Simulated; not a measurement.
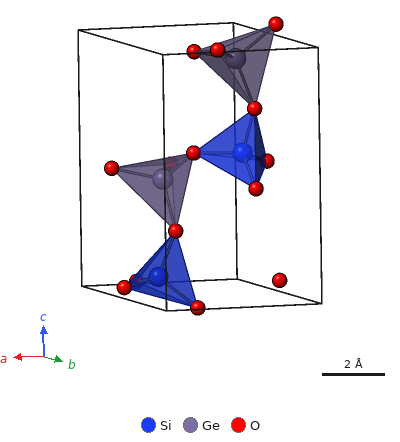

Fig. 1: The input geometry (polyhedral view of the cell of the calculation, seen at an oblique angle; polyhedra are completed across the faces of the cell).

# Phonon calculation of GeSiO4

The run: phonon calculation of GeSiO4 (12 atoms in the cell). Method and program: DFT PBE, scalar-relativistic, plane waves, PAW.

The structure was made by a generator, so it may or may not be a known phase. The run did not end well.

The input:
```yaml
crystal:
  lattice:
    - [5.0949647226, 0.0008466198, -0.0006593976]
    - [-2.4742235958, 4.4641778974, -0.0021509348]
    - [-0.1796688527, -0.3498832185, 8.4909605167]
  atoms:
    - { symbol: Si, position: [0.7051735959, 0.3670794436, 0.0635408957] }
    - { symbol: Si, position: [0.2982140702, 0.6357019812, 0.5625607885] }
    - { symbol: Ge, position: [0.3677472071, 0.6982112493, 0.9378779344] }
    - { symbol: Ge, position: [0.6295427477, 0.2969447951, 0.4364006616] }
    - { symbol: O, position: [0.4887828208, 0.4294392451, 0.9423622182] }
    - { symbol: O, position: [0.0602159363, 0.6145061698, 0.0556211895] }
    - { symbol: O, position: [0.6683159609, 0.0389098031, 0.0130598919] }
    - { symbol: O, position: [0.6010690955, 0.3872380798, 0.2415594327] }
    - { symbol: O, position: [0.2689643704, 0.7314809642, 0.743413383] }
    - { symbol: O, position: [0.367761346, 0.9164564009, 0.4510501163] }
    - { symbol: O, position: [0.9855681628, 0.3477971196, 0.4933110345] }
    - { symbol: O, position: [0.5586446862, 0.536234748, 0.5592404538] }
basis:
  ecutwfc: 420
kpoints:
  mp_grid: { grid: [6, 6, 4] }
hamiltonian:
  xc: pbe
scf:
  occupations: { method: fixed }
output:
  eigenvalues: true
phonons:
  method: dfpt
  dielectric: true
  rigid_motions: translations
  qmesh: [2, 2, 1]
  temperatures: { t_max: 1000, t_step: 100 }
  qpath:
    path:
      - [[0.0, 0.0, 0.0], [-0.5, 0.0, 0.0]]
      - [[0.0, 0.0, -0.5], [0.0, 0.0, 0.0], [0.0, -0.5, 0.0]]
      - [[0.5, -0.5, 0.5], [0.0, 0.0, 0.0], [0.0, -0.5, 0.5]]
      - [[0.5, -0.5, 0.0], [0.0, 0.0, 0.0], [-0.5, 0.0, 0.5]]
    npoints: 8
```

Run as:
```bash
dft run input.yaml --threads 4 --pin off --max-ram 8192MiB --backend cpu --events-out ev --progress --plain --runs-dir out
```

Output:
```
Warning: phonons: the dynamical matrix that this run interpolates holds no multipole term above the dipole-dipole one, and a site of this crystal is no centre of inversion, so its interpolated transverse optical and acoustic branches and sound speeds can stay off near Gamma, and the density of states and the thermodynamics with them. What a run solves at a wave vector of phonons.qpoints, Gamma apart, where the deck admits one, is free of this, and under fd what a larger phonons.supercell samples
Engine: dft, aarch64-unknown-linux-gnu
Pseudopotentials: kind: paw
Pseudopotential: Si, paw, valence charge 4, recommended cutoff 420 eV (normal), Si.paw
Pseudopotential: Ge, paw, valence charge 14, recommended cutoff 420 eV (normal), Ge.paw
Pseudopotential: O, paw, valence charge 6, recommended cutoff 420 eV (normal), O.paw
Functional definition: PBE
  parameter kappa = 0.804
  parameter beta = 0.06672455060314922
  exchange = pbe_x(kappa = kappa, mu = beta*pi^2/3)
  correlation = pbe_c(beta = beta)
Crystal: 12 atoms, lattice volume = 193.138 Å³
Basis set: ecut = 420 eV, 3795 PW (Γ), exchange–correlation on 72×72×120 points (8 copies of the dense FFT grid, shifted against one another)
Bands: 54, of which v1, the nominal top of the filled ones, is band 42 counted from 1 (41 counted from 0)
Symmetry: 1 space group operations
k-points: 76 of 144 (time reversal used)
Non-local potential: Si, projectors of the file, l = 0: 2, l = 1: 2, l = 2: 2
Non-local potential: Ge, projectors of the file, l = 0: 2, l = 1: 2, l = 2: 3, l = 3: 1
Non-local potential: O, projectors of the file, l = 0: 2, l = 1: 2, l = 2: 1
PAW form: soft (Blöchl's): semilocal exchange-correlation on the pseudo side does not see the compensation charge
PAW one-centre angular grid: Si, 110 points (default); XC on 64 Gauss nodes
PAW one-centre angular grid: Ge, 590 points (default); XC on 64 Gauss nodes
PAW one-centre angular grid: O, 110 points (default); XC on 64 Gauss nodes
Initial density: superposition of atomic densities (neutral atoms: chi_scale 0, normalization atom), corrected by the library's trained network
Initial wavefunctions: pseudopotential atomic-orbital guess
Functional: x = pbe(κ = 0.804, μ = 0.2195149727645171), c = pbe(β = 0.06672455060314922)
SCF iter   1: F=—  HF=-14407.368462 eV  |F-HF|=—  |Δ(HF+E_count)|=         —  Δρ=1.43e-3  dr2=1.81e-3  ethr=1.77e-3  ⟨swp⟩=4.0  Hψ=15615  notcnv=0  defer=760
preconditioner: auto → Resta (q_TF=auto, 2.375 Å⁻¹)  ε∞=2.6  [insulator: Δε(μ)=4.397 eV  Ē_g=19.341 eV  n_scr=36 (ndim 8)  ℏωp=24.5 eV  f_vac=0.284  ε∞_Penn≈2.6]
SCF iter   2: F=—  HF=-14407.371143 eV  |F-HF|=—  |Δ(HF+E_count)|=   2.68e-3  Δρ=6.98e-4  dr2=4.62e-4  ethr=2.16e-6  ⟨swp⟩=2.0  Hψ=8132  notcnv=0  defer=760
SCF iter   3: F=—  HF=-14407.371978 eV  |F-HF|=—  |Δ(HF+E_count)|=   8.35e-4  Δρ=3.00e-4  dr2=1.42e-4  ethr=5.50e-7  ⟨swp⟩=2.1  Hψ=5873  notcnv=0  defer=760
SCF iter   4: F=—  HF=-14407.372015 eV  |F-HF|=—  |Δ(HF+E_count)|=   3.71e-5  Δρ=6.00e-5  dr2=8.99e-6  ethr=1.69e-7  ⟨swp⟩=2.0  Hψ=5515  notcnv=0  defer=760
SCF iter   5: F=—  HF=-14407.372018 eV  |F-HF|=—  |Δ(HF+E_count)|=   2.93e-6  Δρ=2.25e-5  dr2=1.51e-6  ethr=1.07e-8  ⟨swp⟩=2.0  Hψ=5578  notcnv=0  defer=744
SCF iter   6: F=—  HF=-14407.371923 eV  |F-HF|=—  |Δ(HF+E_count)|=   9.51e-5  Δρ=1.12e-5  dr2=2.24e-7  ethr=1.80e-9  ⟨swp⟩=2.6  Hψ=6408  notcnv=0  defer=578
SCF iter   7: F=—  HF=-14407.371923 eV  |F-HF|=—  |Δ(HF+E_count)|=   4.66e-8  Δρ=7.54e-6  dr2=9.68e-8  ethr=2.67e-10  ⟨swp⟩=2.0  Hψ=6946  notcnv=0  defer=579
SCF iter   8: F=—  HF=-14407.371923 eV  |F-HF|=—  |Δ(HF+E_count)|=   5.31e-9  Δρ=1.38e-6  dr2=3.71e-9  ethr=1.15e-10  ⟨swp⟩=2.0  Hψ=5571  notcnv=0  defer=579
SCF iter   9: F=—  HF=-14407.371923 eV  |F-HF|=—  |Δ(HF+E_count)|=   1.51e-9  Δρ=5.59e-7  dr2=4.53e-10  ethr=4.41e-12  ⟨swp⟩=2.0  Hψ=6946  notcnv=0  defer=579
SCF iter  10: F=-14407.371923 eV  HF=-14407.371923 eV  |F-HF|=1.64e-11  |Δ(HF+E_count)|=  3.97e-10  Δρ=1.58e-7  dr2=4.34e-11  ethr=1.00e-12  ⟨swp⟩=16.7  Hψ=27346  notcnv=0
SCF 1 converged in 10 iterations: F = -14407.371923 eV  dr2 = 4.34e-11
  greatest PAW one-centre occupation: 0.999 electrons in one spin orbital (limit 2), on the Ge atom at site 3 (counted from 0), in its partial waves of l = 2
```

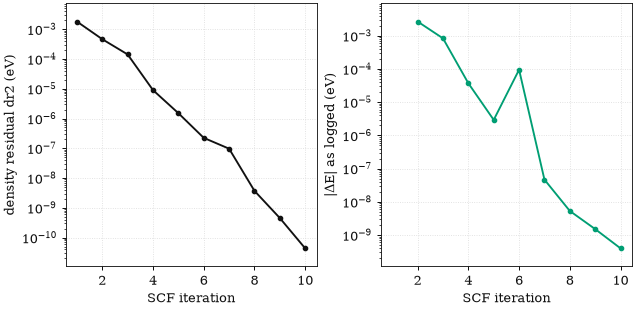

Fig. 2: Convergence of the self-consistent field: density residual dr2 and size of the energy change against the SCF iteration. The run ended after 10 iterations.

```
DFPT response loops at Γ: preconditioner auto → none (the input reference at scf.mixing.eps_inf says where Resta's filter doesn't serve); β = 0.50; Broyden in place of MSR1
NSCF: frozen V_eff on 76 k-points
NSCF: frozen V_eff on 152 k-points
DFPT response loops at q = (0, -0.5, 0) (fractional): mixed as the last ones told, above
NSCF: frozen V_eff on 152 k-points
DFPT response loops at q = (-0.5, 0, 0) (fractional): mixed as the last ones told, above
```

What the run reported:

- outcome: stopped at the time limit
- space group (tolerance 0.01 Å): P1 (1)
- hardware: 4 threads of Arm Neoverse V2, 256 GiB of memory available, shared host
- wall time: 40 min (CPU time 2.6 h)
- peak memory: 3.4 GiB

Diagnosis:

The run was cut off by its time limit, so the output is incomplete.
